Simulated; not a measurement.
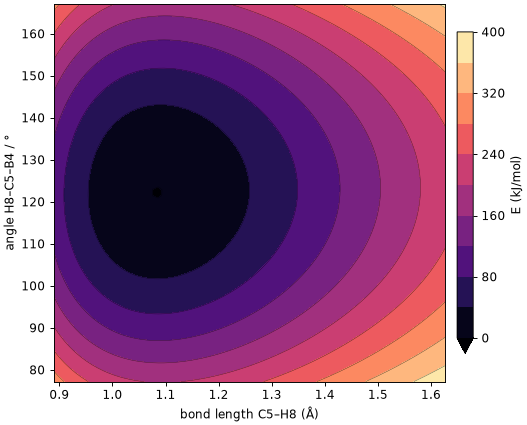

CH2B2ClFO, SMILES FB(Cl)B1CO1. 
- Coordinates scanned: (1) bond length C5–H8; (2) angle H8–C5–B4.
- Nothing is relaxed (all other coordinates rigid).
- The scan uses a 13 × 13 grid.
- Points are written as (first, second).
- All energies are given in kJ/mol relative to the lowest grid point.
- The reference is spin-restricted, which grows unreliable where a bond is stretched far.
- This map comes from an electronic-structure code, RHF/def2-SVP.

Drawn: filled contours. Between grid points the surface is interpolated.

The lowest grid point is at (1.074 Å, 122.2°). No other kind of well shows on this grid. The highest grid point, (1.627 Å, 77.2°), lies 386 kJ/mol above the lowest. Round the minimum the two coordinates are nearly uncoupled.

The level of theory is changed to RKS PBE0-D4/def2-SVP; with it change the reference geometry, relaxed at the new level; the new grid has 15 × 15 points, laid about the new relaxed structure.

Q: What does this change do to the map?

A: The minimum (interpolated where it lies between grid points) moves from about (1.085 Å, 122°) to about (1.096 Å, 122°). The curvature at the minimum changes by less than a tenth (about 35) eV/Å² along bond length C5–H8 and from about 6.3 to 5.4 eV/rad² along angle H8–C5–B4.

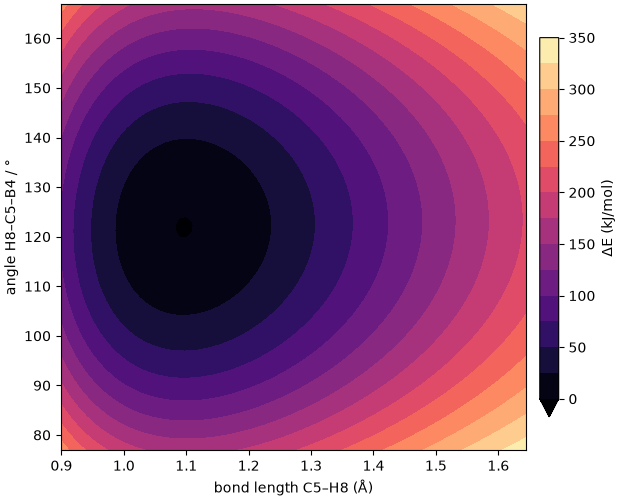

The map after the change, on a colour scale of its own. In the figure: filled contours. Between grid points the surface is interpolated.

Of two timed runs behind this (inputs of 8 atoms), the shorter took 5.5 min of wall time and the longer 16 min, on one thread of Arm Neoverse V2. Launch command: `dft run input.yaml --threads 1 --pin off --max-ram 2560MiB --backend cpu --events-out ev --progress --plain --runs-dir out`. The hosts were shared, and the program was a development build.
